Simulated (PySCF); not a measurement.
**C3H10NSi2 (doublet): density, localisation and related maps**

The calculation's input:

```
{"job": {"kind": "epr", "basis": "pcH-1"}, "charge": 0, "multiplicity": 2}
N      2.333852     0.016721    -0.634460
Si     1.157504     0.063818     0.637164
C     -0.093268    -1.347776     0.307903
C     -1.235404    -0.846476    -0.576637
C     -1.657612     0.548876    -0.284673
Si    -0.525999     1.656916     0.666496
H      2.013091    -0.036558    -1.588389
H      3.114903     0.650090    -0.581815
H      1.960112    -0.202788     1.836536
H     -0.503687    -1.657047     1.269709
H      0.361679    -2.230576    -0.138769
H     -0.925396    -0.906542    -1.631833
H     -2.102232    -1.516525    -0.495292
H     -2.520213     0.895351    -0.837351
H     -1.022654     1.950740     2.023654
H     -0.362273     2.970721     0.016347
```

Command:

```sh
OMP_NUM_THREADS=1 python probes_run.py task.json out
```

Geometry: GFN2-xTB.

Method: PySCF 2.14.0, density-fitted response routines, UKS B3LYP, pcH-1 on C H N Si, non-relativistic, mean-field spin-orbit, GIAO.

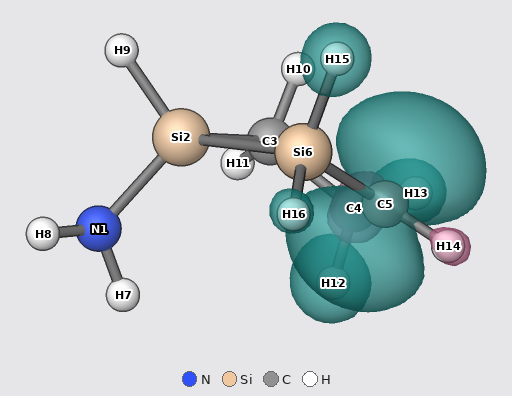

Figure 1. Isosurfaces of the spin density at +0.02 (teal) and −0.02 e/Å³ (pink), seen from one side.

### Describe the spin distribution.

The unpaired spin (1 electron) lies mostly on C5 (about 0.7) and Si6 (about 0.1), in electrons by Hirshfeld's partition.

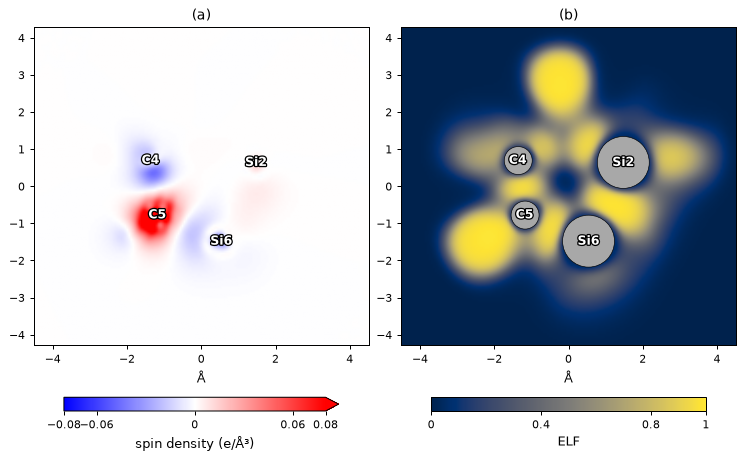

Figure 2. (a) spin density; (b) ELF on the plane of atoms Si2, Si6 and C5. Grey discs cover the atomic cores in the ELF map.

### Describe what can be read from this map.

- The plane passes through Si and C nuclei.
- C–C (1.49 Å): the ELF peaks at about 0.95 between the atoms; localised, covalent bonding.
- C–Si (1.85 Å): the ELF peaks at about 0.95 between the atoms: a shared electron pair.
- Si–Si (2.32 Å): the ELF peaks at about 1 between the atoms (localised, covalent bonding).

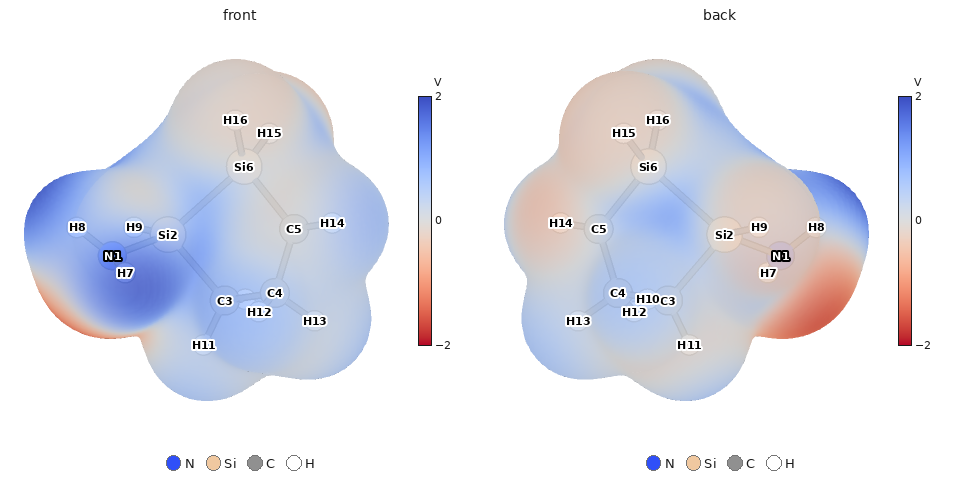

Figure 3. The molecular electrostatic potential painted on the density surface at 0.002 e/bohr³, seen from the front and from behind; the colour scale runs from red (negative) to blue (positive).

### Describe the electrostatic potential map.

The most negative region (about −1.5 V) lies over N1, the most positive (about +1.7 V) over H7 and H8. N1 is a likely acceptor of a hydrogen bond.

Timing: the PySCF run behind this (16 atoms in its input) took 65 s of wall time on one thread of Arm Neoverse V2, with a peak memory of 0.97 GiB. The host was shared, so the time is rough.
